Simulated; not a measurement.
# Sc3GePb (element-swapped structure): how the settings move a relaxation

Question: which choices in the input matter for Sc3GePb (element-swapped structure)?

Computed with an electronic-structure code (reference: DFT PBE, plane waves, PAW, scalar-relativistic, no spin polarisation, unless a step's input says otherwise).

1 further run of the same task is left out (for a known fault of the program).

**1. The system as given**

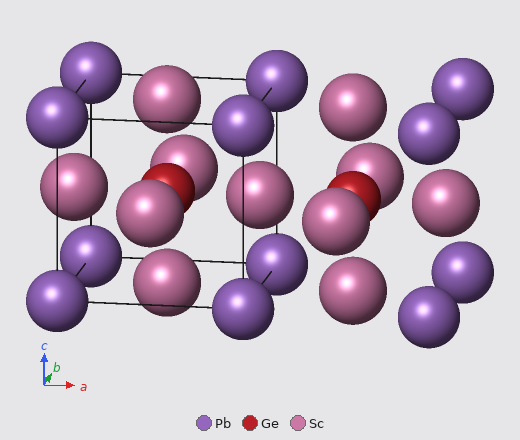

Start, viewed slightly off an axis; lead purple, germanium red, scandium pink. 2×1×1 cells are drawn. Atoms on the faces are drawn again on the opposite ones.

As a file:

```cif
data_structure
_symmetry_space_group_name_H-M 'P 1'
_symmetry_Int_Tables_number 1
_cell_length_a 4.7725
_cell_length_b 4.7725
_cell_length_c 4.7725
_cell_angle_alpha 90.000
_cell_angle_beta 90.000
_cell_angle_gamma 90.000
_cell_volume 108.70
loop_
_atom_site_label
_atom_site_type_symbol
_atom_site_fract_x
_atom_site_fract_y
_atom_site_fract_z
_atom_site_occupancy
Pb1 Pb 0.00000 0.00000 0.00000 1
Ge1 Ge 0.50000 0.50000 0.50000 1
Sc1 Sc 0.00000 0.50000 0.50000 1
Sc2 Sc 0.50000 0.00000 0.50000 1
Sc3 Sc 0.50000 0.50000 0.00000 1
```

**2. The reference run**

input.yaml

```yaml
crystal:
  lattice:
    - [4.772514, 0.0, 0.0]
    - [0.0, 4.772514, 0.0]
    - [0.0, 0.0, 4.772514]
  atoms:
    - { symbol: Pb, position: [0.0, 0.0, 0.0] }
    - { symbol: Ge, position: [0.5, 0.5, 0.5] }
    - { symbol: Sc, position: [0.0, 0.5, 0.5] }
    - { symbol: Sc, position: [0.5, 0.0, 0.5] }
    - { symbol: Sc, position: [0.5, 0.5, 0.0] }
  symmetry: { tolerance: 0.0003 }
kpoints:
  mp_grid: { grid: [4, 4, 4], shift: [0, 0, 0] }
magnetization:
  spin_polarized: false
scf:
  occupations: { method: fermi_dirac }
hamiltonian:
  pseudopotentials: { kind: paw }
  xc: pbe
basis:
  ecutwfc: 420
output:
  forces: true
  stress: true
  eigenvalues: true
relax:
  max_steps: 40
  cell: {}
```

Started as:

```
dft run input.yaml --threads 1 --pin off --max-ram 2560MiB --backend cpu --events-out ev --progress --plain --runs-dir out
```

Output, shortened:

```text
Warning: RAYON_NUM_THREADS=1 ignored (pool sized by the plan → 1); use --threads N
[...]
Pseudopotentials: kind: paw
Pseudopotential: Pb, paw, valence charge 14, recommended cutoff 420 eV (normal), Pb.paw
Pseudopotential: Ge, paw, valence charge 14, recommended cutoff 420 eV (normal), Ge.paw
Pseudopotential: Sc, paw, valence charge 11, recommended cutoff 420 eV (normal), Sc.paw
Functional definition: PBE
[...]
Crystal: 5 atoms, lattice volume = 108.703 Å³
Basis set: ecut = 420 eV, 2103 PW (Γ), exchange–correlation on 64×64×64 points (8 copies of the dense FFT grid, shifted against one another)
Bands: 37, of which v1, the nominal top of the filled ones, is band 31 counted from 1 (30 counted from 0)
Symmetry: 48 space group operations
Space group: Pm-3m (ITA 221), of the structure as read, at distance tolerance 1.4e-3 Å
k-points: 10 of 64
[...]
SCF iter   1: F=—  HF=-22609.919928 eV  |F-HF|=—  |Δ(HF+E_count)|=         —  Δρ=2.61e-3  dr2=1.53e-2  ethr=1.77e-3  ⟨swp⟩=5.4  Hψ=1522  notcnv=0
[...]
relax step   1: F+E_penalty+E_count = -22609.91642818 eV  Δ(F+E_penalty+E_count) = +0.000e0 eV  max|allowed force component| = 3.692e-29 eV/Å  Δτ_max = 0.0000 Å  P = +14.283 GPa  Ω = 108.703 Å³  (7 SCF iters, dr2 threshold 1.00e-7 eV, accepted)
[...]
SCF converged after 8 iterations
Free energy (F): -22610.709698 eV
[...]
E sigma→0 (E₀):  -22610.661147 eV
Entropy (-TS):   -0.097103 eV (-19.421 meV/atom)
Fermi energy:    9.416758 eV
[...]
--- Forces (eV/Å), atoms counted from 1 ---
  atom   1  Pb    -0.00000000     0.00000000     0.00000000
  atom   2  Ge    -0.00000000     0.00000000    -0.00000000
  atom   3  Sc     0.00000000    -0.00000000    -0.00000000
  atom   4  Sc    -0.00000000    -0.00000000    -0.00000000
  atom   5  Sc    -0.00000000     0.00000000     0.00000000
[...]
--- Stress (GPa, compression-positive) ---
        0.040016       0.000000       0.000000
        0.000000       0.040016       0.000000
        0.000000       0.000000       0.040016
  P = ⅓ Tr σ = 0.0400 GPa (0.400 kbar)
--- Band table (eV; the first three rows and the last of 10) ---
[...]
--- Relaxed structure (4 steps of the walk, 4 accepted, 1 SCFs on fresh bases) ---
  F+E_penalty+E_count = -22610.70969784 eV   max|allowed force component| = 1.349e-29 eV/Å   (the final SCF, on the basis selected at the relaxed cell)
  cell:  # Å, volume = 129.2238 Å³
    - [5.055694446914038, 5.456801509097168e-34, 9.62964972193618e-34]
    - [5.456801509097168e-34, 5.055694446914036, -1.2839532962581572e-34]
    - [1.2839532962581573e-33, -1.2839532962581572e-34, 5.055694446914036]
  atoms:
    - { symbol: Pb, position: [4.7164463477807565e-35, 1.5132982933967282e-36, 1.5132982934045277e-36] }
    - { symbol: Ge, position: [0.5, 0.5, 0.5] }
    - { symbol: Sc, position: [-9.163861887943224e-36, 0.5, 0.5] }
    - { symbol: Sc, position: [0.5, 3.5730654154546424e-37, 0.5] }
    - { symbol: Sc, position: [0.5, 0.5, -1.6814425482647095e-37] }
```

Run time: 18 s. Hardware: 1 thread of an Arm CPU, shared host; peak memory 0.41 GiB.

**3. Variant: hubbard.sites [{species: Sc, l: d, u_eff: 1.0}], hubbard.double_counting amf**

Edit input.yaml of step 2 so:

```diff
@@ -21,2 +21,3 @@
   xc: pbe
+  hubbard: { sites: [{ species: Sc, l: d, u_eff: 1.0 }], double_counting: amf }
 basis:
@@ -27,2 +28,6 @@
   eigenvalues: true
+  write_density: true
+  write_potential: true
+  elf: true
+  volumetric_format: npy
 relax:
```

Started as:

```
dft run input.yaml --threads 1 --pin off --max-ram 2560MiB --backend cpu --events-out ev --progress --plain --runs-dir out
```

Output, shortened:

```text
Warning: RAYON_NUM_THREADS=1 ignored (pool sized by the plan → 1); use --threads N
Pb: projections on atomic orbitals take those of the free atom [Xe 4f14] 5d10 6s2 6p2, of charge +0.00 (hamiltonian.pseudopotentials.projection_atoms); the dataset's partial waves leave at most 2.1e-5 of an orbital's norm unspanned inside its sphere
Ge: projections on atomic orbitals take those of the free atom [Ar] 3d10 4s2 4p2, of charge +0.00 (hamiltonian.pseudopotentials.projection_atoms); the dataset's partial waves leave at most 1.2e-6 of an orbital's norm unspanned inside its sphere
Sc: projections on atomic orbitals take those of the free atom [Ne] 3s2 3p6 3d1 4s2, of charge +0.00 (hamiltonian.pseudopotentials.projection_atoms); the dataset's partial waves leave at most 3.7e-7 of an orbital's norm unspanned inside its sphere
[...]
[... 1 set-up line as earlier in the session ...]
[...]
        0.010895       0.000000       0.000000
        0.000000       0.010895       0.000000
        0.000000       0.000000       0.010895
  P = ⅓ Tr σ = 0.0109 GPa (0.109 kbar)
--- Band table (eV; the first three rows and the last of 10) ---
[...]
Occupation matrices written to <dir>
--- Relaxed structure (4 steps of the walk, 4 accepted, 1 SCFs on fresh bases) ---
  F+E_penalty+E_count = -22610.75309568 eV   max|allowed force component| = 1.118e-29 eV/Å   (the final SCF, on the basis selected at the relaxed cell)
  cell:  # Å, volume = 129.1464 Å³
    - [5.054685236183051, 5.772774390598199e-34, -4.172848212839011e-34]
    - [7.056727686856356e-34, 5.054685236183051, 0.0]
    - [-4.172848212839011e-34, -6.419766481290786e-35, 5.054685236183051]
  atoms:
    - { symbol: Pb, position: [4.708039135032169e-36, 1.4922802615636067e-36, 1.345154038584181e-36] }
    - { symbol: Ge, position: [0.5, 0.5, 0.5] }
    - { symbol: Sc, position: [7.230202957339173e-36, 0.5, 0.5] }
    - { symbol: Sc, position: [0.5, 1.261081910366554e-37, 0.5] }
    - { symbol: Sc, position: [0.5, 0.5, -3.3628850964222412e-37] }
```

Wall time 26 s (1 thread of an Arm CPU, shared host); peak memory 0.47 GiB.

Changing the Hubbard U moves the energy by -8.7 meV/atom, and the final volume goes from 129.22 to 129.15 Å³. The U term adds an energy of its own, so the shift says nothing about which run is better.

**4. Changed: chi_scale 0.3, f_tol 0.001, max_displacement 0.1**

Edit input.yaml of step 2 so:

```diff
@@ -18,2 +18,3 @@
   occupations: { method: fermi_dirac }
+  initial_density: { chi_scale: 0.3 }
 hamiltonian:
@@ -30 +31,3 @@
   cell: {}
+  f_tol: 0.001
+  max_displacement: 0.1
```

Started as:

```
dft run input.yaml --threads 1 --pin off --max-ram 2560MiB --backend cpu --events-out ev --progress --plain --runs-dir out
```

Output, shortened:

```text
Warning: RAYON_NUM_THREADS=1 ignored (pool sized by the plan → 1); use --threads N
[...]
[... 5 set-up lines as earlier in the session ...]
[...]
Crystal: 5 atoms, lattice volume = 108.703 Å³
Basis set: ecut = 420 eV, 2103 PW (Γ), exchange–correlation on 64×64×64 points (8 copies of the dense FFT grid, shifted against one another)
Bands: 37, of which v1, the nominal top of the filled ones, is band 31 counted from 1 (30 counted from 0)
[... 2 set-up lines as earlier in the session ...]
k-points: 10 of 64
[...]
        0.039937       0.000000       0.000000
        0.000000       0.039937       0.000000
        0.000000       0.000000       0.039937
  P = ⅓ Tr σ = 0.0399 GPa (0.399 kbar)
--- Band table (eV; the first three rows and the last of 10) ---
[...]
--- Relaxed structure (4 steps of the walk, 4 accepted, 1 SCFs on fresh bases) ---
  F+E_penalty+E_count = -22610.70969786 eV   max|allowed force component| = 8.677e-30 eV/Å   (the final SCF, on the basis selected at the relaxed cell)
  cell:  # Å, volume = 129.2240 Å³
    - [5.055696719620101, 3.362352694576049e-33, -1.0271626370065257e-33]
    - [3.362352694576049e-33, 5.055696719620101, 1.6049416203226965e-35]
    - [-1.5407439555097887e-33, 1.6049416203226965e-35, 5.055696719620101]
  atoms:
    - { symbol: Pb, position: [5.262915175957251e-35, 2.3119835038216648e-36, 1.8916228667594818e-36] }
    - { symbol: Ge, position: [0.5, 0.5, 0.5] }
    - { symbol: Sc, position: [-2.8584523319698554e-36, 0.5, 0.5] }
    - { symbol: Sc, position: [0.5, -1.471262229691937e-36, 0.5] }
    - { symbol: Sc, position: [0.5, 0.5, 1.0509015926439892e-36] }
```

Wall time 19 s (1 thread of an Arm CPU, shared host); peak memory 0.4 GiB.

With the changed start, convergence setting and walk settings the energy agrees within 0.5 meV/atom.

**5. Variant: pseudopotentials.source jth, xc_grid 1**

Edit input.yaml of step 2 so:

```diff
@@ -19,3 +19,3 @@
 hamiltonian:
-  pseudopotentials: { kind: paw }
+  pseudopotentials: { kind: paw, source: jth }
   xc: pbe
@@ -23,2 +23,3 @@
   ecutwfc: 420
+  xc_grid: 1
 output:
```

Started as:

```
dft run input.yaml --threads 1 --pin off --max-ram 2560MiB --backend cpu --events-out ev --progress --plain --runs-dir out
```

Output, shortened:

```text
Warning: basis.ecutwfc = 420 eV is below the records' recommended 1800 eV, and the density's cutoff is lower with it unless basis.ecutrho_ratio is high enough to keep the records' density cutoff: compare with a run at a higher cutoff
Warning: <dir> the checks of this Pb dataset prove no rule for summing its radial tables, as where they were carried onto another mesh than they were made on, and Gregory's rule is taken, under which a leading mesh point left out moves its sums only by what lay on the interval it spanned. [...]
Warning: <dir> the checks of this Ge dataset prove no rule for summing its radial tables, as where they were carried onto another mesh than they were made on, and Gregory's rule is taken, under which a leading mesh point left out moves its sums only by what lay on the interval it spanned. [...]
Warning: <dir> the checks of this Sc dataset prove no rule for summing its radial tables, as where they were carried onto another mesh than they were made on, and Gregory's rule is taken, under which a leading mesh point left out moves its sums only by what lay on the interval it spanned. [...]
Warning: basis.ecutrho_ratio 4 (ecutrho = 1680 eV, dense FFT grid 32×32×32): the grid does not resolve the core-correction charge of Sc (measure 0.08 e/Å^2.5); warned from 0.08. The energy and each atom's force then go with where the atoms sit on the grid: on a 12-atom cubic HfO2 cell [...]
Warning: RAYON_NUM_THREADS=1 ignored (pool sized by the plan → 1); use --threads N
[...]
[... 1 set-up line as earlier in the session ...]
[...]
SCF converged after 6 iterations
Free energy (F): -22545.719631 eV
[...]
E sigma→0 (E₀):  -22545.670414 eV
Entropy (-TS):   -0.098435 eV (-19.687 meV/atom)
Fermi energy:    9.551348 eV
[...]
--- Forces (eV/Å), atoms counted from 1 ---
  atom   1  Pb     0.00000000     0.00000000    -0.00000000
  atom   2  Ge     0.00000000    -0.00000000    -0.00000000
  atom   3  Sc    -0.00000000    -0.00000000     0.00000000
  atom   4  Sc     0.00000000    -0.00000000     0.00000000
  atom   5  Sc     0.00000000     0.00000000     0.00000000
[...]
--- Stress (GPa, compression-positive) ---
       -0.022939      -0.000000       0.000000
       -0.000000      -0.022939       0.000000
        0.000000       0.000000      -0.022939
  P = ⅓ Tr σ = -0.0229 GPa (-0.229 kbar)
--- Band table (eV; the first three rows and the last of 10) ---
[...]
--- Relaxed structure (6 steps of the walk, 6 accepted, 2 SCFs on fresh bases) ---
  F+E_penalty+E_count = -22545.71963125 eV   max|allowed force component| = 1.764e-29 eV/Å   (the final SCF, on the basis selected at the relaxed cell)
  cell:  # Å, volume = 129.5807 Å³
    - [5.060344142596635, 1.1234591342258875e-33, -1.4444474582904269e-34]
    - [-9.30866139787164e-34, 5.060344142596635, -5.135813185032629e-34]
    - [1.6049416203226983e-35, -4.81482486096809e-34, 5.060344142596635]
  atoms:
    - { symbol: Pb, position: [5.204064687133773e-35, -3.0686326513607425e-36, -3.152704778036869e-36] }
    - { symbol: Ge, position: [0.5, 0.5, 0.5] }
    - { symbol: Sc, position: [-1.7655146747691973e-36, 0.5, 0.5] }
    - { symbol: Sc, position: [0.5, -1.261081921759454e-37, 0.5] }
    - { symbol: Sc, position: [0.5, 0.5, -6.3054095562157565e-37] }
```

Run time: 26 s. Hardware: 1 thread, shared host; peak memory 0.34 GiB.

A change of potentials puts the total energy on another scale; the final volume goes from 129.22 to 129.58 Å³. The numerical grids changed too. The cutoff is far under what these potentials recommend, so these values carry a basis error that can be large.

**6. Comparison**

```
                                                                            run     ending                                        energy change  pressure (GPa)  gap (eV)  force (eV/Å)  cycles  time
                                                                      reference  converged                                                    0             0.0      0.00          0.00      36  18 s
1: hubbard.sites [{species: Sc, l: d, u_eff: 1.0}], hubbard.double_counting amf  converged  -8.7 meV/atom (U changed: no physical gain or loss)             0.0      0.00          0.00      38  26 s
                            2: chi_scale 0.3, f_tol 0.001, max_displacement 0.1  converged                                         0.0 meV/atom             0.0      0.00          0.00      39  19 s
                                      3: pseudopotentials.source jth, xc_grid 1  converged                                       not comparable             0.0      0.00          0.00      55  26 s
```

Times don't compare one to one where runs were asked for different outputs or read a saved state (see the inputs); cycles may leave out searches for a lower state.

**Reading.** «chi_scale 0.3, f_tol 0.001, max_displacement 0.1» leaves the energy as it was. Run 3 ran under the cutoff that the potentials recommend, as the log warns, so basis error is mixed into its values, and swamps them where the cutoff is far short. A changed U is a change of model: its shifts are not errors of convergence.

Caveats on the reference run: it is run without spin, though an odd electron count or open d shells could carry moments; its mesh is coarse for a cell with so small a gap or none.
